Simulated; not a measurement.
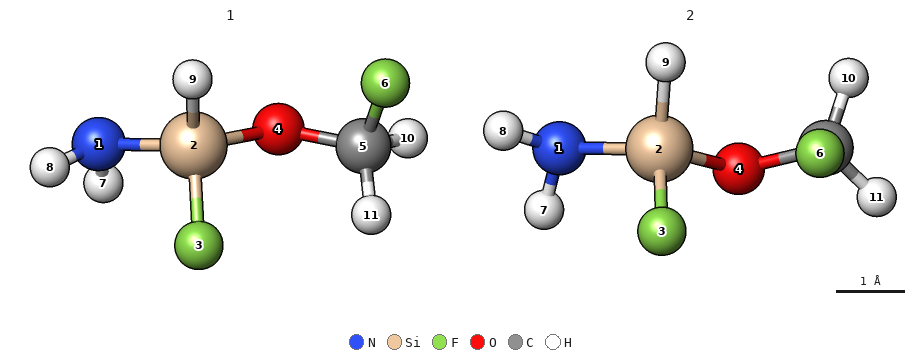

Two geometries of CH₅F₂NOSi, drawn at one scale. One is the start of a relaxation, the other its converged end. Style: ball-and-stick. Shown from a free direction.

All numbers below come from RKS PBE0-D4/STO-3G. Set-up: no spin polarisation; force threshold 0.015 eV/Å; at most 40 steps.

Q: Which one is relaxed?

A: Structure 2 is the relaxed one. The run was meant to prepare an end point of a later path (torsion) calculation, from a guessed geometry; whether the relaxed structure still is that end point isn't judged here. Over 31 accepted moves (38 points after the start) the energy falls by 106.3 kJ/mol. Largest force component: 4.9 eV/Å at the start, 0.013 eV/Å at the end. The line search rejected the trial steps at points 13, 14, 17, 21, 28, 31, 32 of the run, counted from 0. F6 moves most after the best rigid fit: 1.20 Å. Largest moves by element: F 1.20 Å, H 1.10 Å, O 0.61 Å, N 0.12 Å, Si 0.10 Å, C 0.04 Å. Among the contacts that change: Si2–F6 3.005 → 2.496 Å, N1–Si2 1.642 → 1.745 Å, O4–C5 1.340 → 1.435 Å, C5–H10 1.055 → 1.127 Å. Bond angles that change, for instance: Si2–O4–C5 119.9° → 108.1°, N1–Si2–F3 103.1° → 111.8°, N1–Si2–O4 107.9° → 102.1°. Among other motions, groups turn about O4–C5 by about 90°, Si2–O4 by about 25°. The run took 3.9 min on 1 thread of AMD EPYC (Zen 3), on a shared host, peak memory 0.19 GiB.

Limits of the set-up: STO-3G is a minimal basis, so the numbers are rough.
